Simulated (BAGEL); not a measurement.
# C4H5 (SMILES [C]#CCC): UHF/3-21G (density fitting with qzvpp-jkfit)

What is the vertical electron affinity of C4H5 at UHF/3-21G (density fitting with qzvpp-jkfit)? 

The results are computed with BAGEL 1.2.2.

### Step 1. Starting point

The species is C4H5 (9 atoms), meant as a doublet with charge 0. As SMILES, `[C]#CCC`. The shape is that of a GFN2-xTB optimisation.

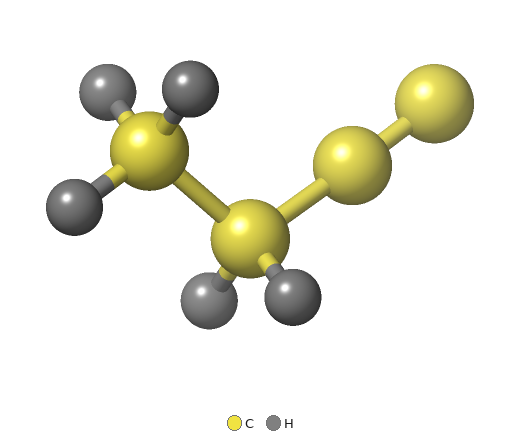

Viewed from a chosen angle; carbon yellow, hydrogen grey.

### Step 2. The energy at UHF/3-21G (density fitting with qzvpp-jkfit)

The input, job.json:

```json
{ "bagel": [

{
  "title": "molecule",
  "basis": "3-21g",
  "df_basis": "qzvpp-jkfit",
  "angstrom": true,
  "geometry": [
    { "atom": "C", "xyz": [       0.401530,       1.437660,      -2.168990 ] },
    { "atom": "C", "xyz": [       0.521100,       0.804930,      -1.163210 ] },
    { "atom": "C", "xyz": [       0.635250,       0.024050,       0.070680 ] },
    { "atom": "C", "xyz": [      -0.734470,      -0.435050,       0.552260 ] },
    { "atom": "H", "xyz": [       1.116540,       0.655970,       0.821700 ] },
    { "atom": "H", "xyz": [       1.278640,      -0.834860,      -0.136510 ] },
    { "atom": "H", "xyz": [      -0.626900,      -1.015400,       1.467160 ] },
    { "atom": "H", "xyz": [      -1.216010,      -1.056810,      -0.198800 ] },
    { "atom": "H", "xyz": [      -1.375680,       0.419500,       0.755710 ] }
  ]
},

{ "title": "uhf", "nopen": 1 },

{ "title": "print", "file": "orbitals.molden", "orbitals": true }

]}
```

Command:

```console
$ BAGEL_NUM_THREADS=1 BAGEL job.json > job.out
```

The log of the run:

```text
* using 1 threads per process

  ===============================================================
  ===============================================================

  *** Geometry ***

  { "atom" : "C", "xyz" : [      0.758782,      2.716784,     -4.098797 ] },
  { "atom" : "C", "xyz" : [      0.984736,      1.521097,     -2.198148 ] },
  { "atom" : "C", "xyz" : [      1.200449,      0.045448,      0.133566 ] },
  { "atom" : "C", "xyz" : [     -1.387947,     -0.822125,      1.043620 ] },
  { "atom" : "H", "xyz" : [      2.109955,      1.239604,      1.552788 ] },
  { "atom" : "H", "xyz" : [      2.416279,     -1.577657,     -0.257967 ] },
  { "atom" : "H", "xyz" : [     -1.184669,     -1.918828,      2.772531 ] },
  { "atom" : "H", "xyz" : [     -2.297926,     -1.997081,     -0.375678 ] },
  { "atom" : "H", "xyz" : [     -2.599658,      0.792740,      1.428085 ] },

  Number of auxiliary basis functions:      390

  Since a DF basis is specified, we compute 2- and 3-index integrals:
    o Being stored without compression. Storage requirement is 0.007 GB

  Number of basis functions:       46
  Number of electrons      :       29

    * METHOD: MOLECULE                             0.11

  *** Open-shell HF ***

  === Nuclear Repulsion ===
    96.9352390051

      * DIIS with orbital gradients will be used.

  === UHF iteration (3-21g) ===
      0       -153.24539164          0.03632081           0.03
      1       -153.33104083          0.01210867           0.03
      2       -153.34196832          0.00529396           0.03
      3       -153.34418320          0.00220442           0.03
      4       -153.34492731          0.00059386           0.03
      5       -153.34502196          0.00027338           0.03
      6       -153.34506050          0.00013767           0.03
      7       -153.34508115          0.00009054           0.03
      8       -153.34510086          0.00003196           0.03
      9       -153.34510769          0.00001183           0.03
[... 65 lines of this table left out ...]
     75       -153.34511224          0.00000002           0.03
     76       -153.34511224          0.00000002           0.03
     77       -153.34511224          0.00000001           0.03
     78       -153.34511224          0.00000001           0.03
    * SCF iteration converged.

    * S^2 (UHF) is 0.7557

    * Permanent dipole moment:
           (   -0.079973,     0.812704,    -1.277761) a.u.

    * METHOD: UHF                                  2.44

    * METHOD: PRINT                                0.01

  ===============================================================
```

It took 2.7 s on 1 thread of Arm Neoverse V1, shared host.

### Step 3. The singlet anion at the same level

The input, input.json:

```json
{ "bagel" : [

{
  "title" : "molecule",
  "basis" : "3-21g",
  "df_basis" : "qzvpp-jkfit",
  "angstrom" : true,
  "geometry" : [
    { "atom" : "C", "xyz" : [       0.401530,       1.437660,      -2.168990 ] },
    { "atom" : "C", "xyz" : [       0.521100,       0.804930,      -1.163210 ] },
    { "atom" : "C", "xyz" : [       0.635250,       0.024050,       0.070680 ] },
    { "atom" : "C", "xyz" : [      -0.734470,      -0.435050,       0.552260 ] },
    { "atom" : "H", "xyz" : [       1.116540,       0.655970,       0.821700 ] },
    { "atom" : "H", "xyz" : [       1.278640,      -0.834860,      -0.136510 ] },
    { "atom" : "H", "xyz" : [      -0.626900,      -1.015400,       1.467160 ] },
    { "atom" : "H", "xyz" : [      -1.216010,      -1.056810,      -0.198800 ] },
    { "atom" : "H", "xyz" : [      -1.375680,       0.419500,       0.755710 ] }
  ]
},

{
  "title" : "hf",
  "charge" : -1
},

{
  "title" : "print",
  "file" : "orbitals.molden",
  "orbitals" : true
}

]}
```

Command:

```console
$ BAGEL_NUM_THREADS=1 BAGEL input.json > input.out
```

The log of the run:

```text
* using 1 threads per process

  ===============================================================
  ===============================================================

  *** Geometry ***

  { "atom" : "C", "xyz" : [      0.758782,      2.716784,     -4.098797 ] },
  { "atom" : "C", "xyz" : [      0.984736,      1.521097,     -2.198148 ] },
  { "atom" : "C", "xyz" : [      1.200449,      0.045448,      0.133566 ] },
  { "atom" : "C", "xyz" : [     -1.387947,     -0.822125,      1.043620 ] },
  { "atom" : "H", "xyz" : [      2.109955,      1.239604,      1.552788 ] },
  { "atom" : "H", "xyz" : [      2.416279,     -1.577657,     -0.257967 ] },
  { "atom" : "H", "xyz" : [     -1.184669,     -1.918828,      2.772531 ] },
  { "atom" : "H", "xyz" : [     -2.297926,     -1.997081,     -0.375678 ] },
  { "atom" : "H", "xyz" : [     -2.599658,      0.792740,      1.428085 ] },

  Number of auxiliary basis functions:      390

  Since a DF basis is specified, we compute 2- and 3-index integrals:
    o Being stored without compression. Storage requirement is 0.007 GB

  Number of basis functions:       46
  Number of electrons      :       29

    * METHOD: MOLECULE                             0.11

  *** RHF ***

  === Nuclear Repulsion ===
    96.9352390051

      * DIIS with orbital gradients will be used.

  === RHF iteration (3-21g) ===
      0       -153.25468516          0.02294305           0.02
      1       -153.37509050          0.00717536           0.02
      2       -153.38681941          0.00254718           0.01
      3       -153.38827021          0.00112792           0.02
      4       -153.38853119          0.00015096           0.02
      5       -153.38854310          0.00003865           0.02
      6       -153.38854347          0.00001356           0.02
      7       -153.38854353          0.00000235           0.02
      8       -153.38854353          0.00000046           0.01
      9       -153.38854353          0.00000023           0.02
     10       -153.38854353          0.00000011           0.02
     11       -153.38854353          0.00000006           0.01
     12       -153.38854353          0.00000002           0.02
     13       -153.38854353          0.00000000           0.02
    * SCF iteration converged.

    * Permanent dipole moment:
           (    0.433407,     1.810601,    -2.743368) a.u.

    * METHOD: HF                                   0.27

    * METHOD: PRINT                                0.01

  ===============================================================
```

Run time: 0.5 s. Hardware: 1 thread of Arm Neoverse V1, shared host.

### Step 4. Outcome

At UHF/3-21G (density fitting with qzvpp-jkfit):

| quantity | value |
| --- | --- |
| doublet C4H5: total energy | -153.34511 Eh |
| doublet C4H5: dipole moment | 3.85 D |
| doublet C4H5: ⟨S²⟩ | 0.756 |
| singlet anion: total energy | -153.38854 Eh |
| singlet anion: HOMO energy | -2.40 eV |
| singlet anion: LUMO energy | 11.70 eV |
| singlet anion: HOMO–LUMO gap (to an unbound level, set by the basis) | 14.10 eV |
| vertical electron affinity (to the singlet anion) | 1.182 eV |

What this shows: At fixed nuclei the extra electron is bound by 1.18 eV (27 kcal/mol). The basis has no diffuse functions, so the error can pass this value.
